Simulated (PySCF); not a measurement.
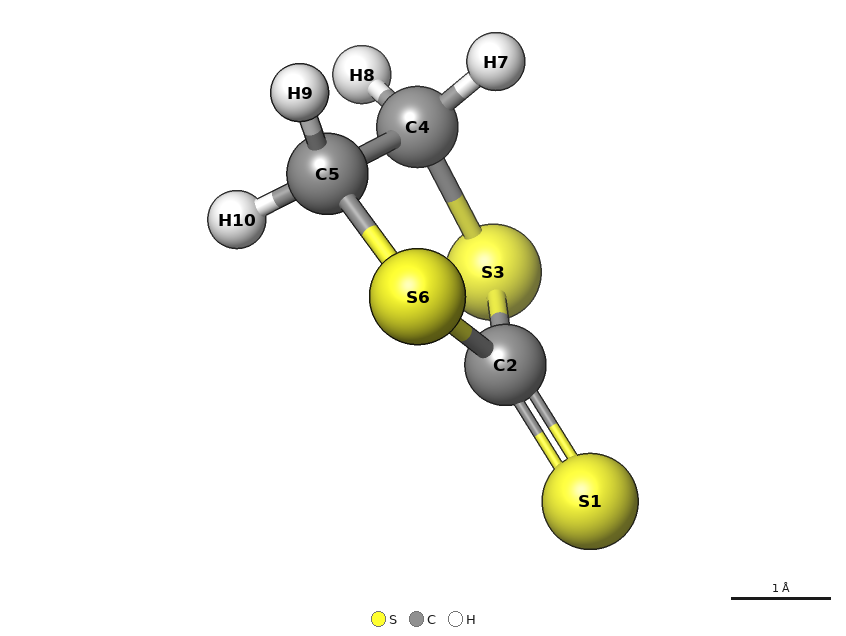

Numbered structure. The geometry was computed by an optimisation with PBE0-D3(BJ)/def2-SVP. No frequency run is at hand to confirm it as a minimum.

Estimate the angles S1–C2–S3, S3–C2–S6, S3–C4–C5, C5–C4–H8, C5–C4–H7, S3–C4–H8, S3–C4–H7, C2–S3–C4.

```json
{"angle": "S1–C2–S3", "degrees": "123.1"}
{"angle": "S3–C2–S6", "degrees": "113.6"}
{"angle": "S3–C4–C5", "degrees": "107.6"}
{"angle": "C5–C4–H8", "degrees": "111.7"}
{"angle": "C5–C4–H7", "degrees": "111.5"}
{"angle": "S3–C4–H8", "degrees": "108.2"}
{"angle": "S3–C4–H7", "degrees": "108.8"}
{"angle": "C2–S3–C4", "degrees": "96.6"}
```

Run time: the PBE0-D3(BJ)/def2-SVP geometry optimisation behind this needed 41 s of wall time on one thread of Intel Xeon Platinum 8259CL. Shared host.
